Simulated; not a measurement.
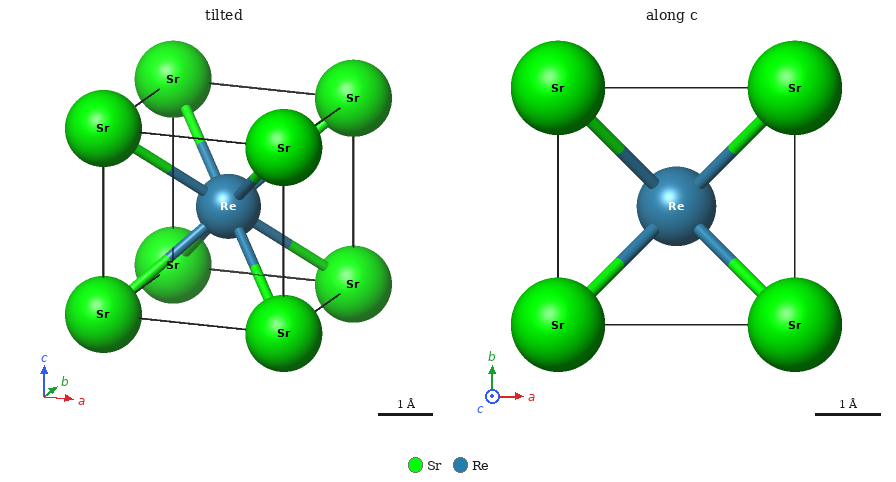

The crystal in a ball-and-stick representation, seen slightly off an axis and along the c axis. The wireframe shows the simulation cell.

The calculation's input:
```yaml
crystal:
  lattice:
    - [3.647045388, 0.0, 0.0]
    - [0.0, 3.647045388, 0.0]
    - [0.0, 0.0, 3.647045388]
  atoms:
    - { symbol: Sr, position: [0.0, 0.0, 0.0] }
    - { symbol: Re, position: [0.5, 0.5, 0.5] }
basis:
  ecutwfc: 420
  ecutrho_ratio: 4
kpoints:
  mp_grid: { grid: [10, 10, 10] }
hamiltonian:
  xc: pbe
scf:
  occupations: { method: gaussian, width: 0.05 }
output:
  forces: true
  stress: true
  eigenvalues: true
```
Run as:
```sh
dft run input.yaml --threads 2 --pin off --max-ram 2662MiB --backend cpu --events-out ev --progress --plain --runs-dir out
```

Electronic-structure method: DFT PBE, scalar-relativistic, plane waves, PAW. Parameters: 420 eV cutoff, k-mesh 10×10×10, Gaussian smearing of 0.05 eV, no spin polarisation.

**Is the electronic structure metallic or gapped?**

A metal: bands cross the Fermi level.

**Give the pressure and its sign.**

The computed pressure is -0.4 GPa (stretched: it would shrink).

Origin of the cell: a structure type filled with these elements by a generator (whether the compound takes this form wasn't checked). The cell was then strained or its atoms displaced on purpose. It was run through an electronic-structure code as a DFT input.

The PBE single point behind this (2 atoms in its input) took 1.3 s on 2 threads of Arm Neoverse V1, with a peak memory of 0.33 GiB. The host was shared with other jobs. The program was a development build.
